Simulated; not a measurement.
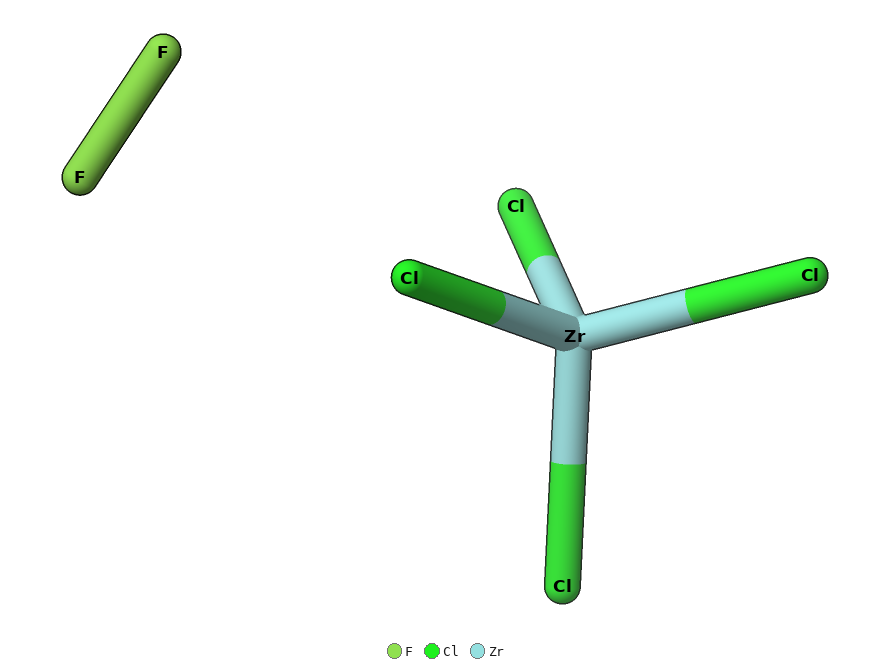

The species is neutral and a spin singlet. The computed structure is the end point of a PBE-D4/def2-SVP optimisation. No frequency run is at hand to confirm it as a minimum. Properties computed with RKS PBE-D4/def2-SVP, core potentials on Zr.

What does the calculation give?

The species is ZrCl4F2 (`FF.[Cl][Zr]([Cl])([Cl])[Cl]`).
- dipole moment: 0.10 D
- dispersion correction: −23.8 kJ/mol

Timing: the run behind this (7 atoms in its input) needed 48 s of wall time on one NVIDIA H100 GPU, with 2 threads (processor not recorded). The GPU was shared with other jobs. The program was a development build.
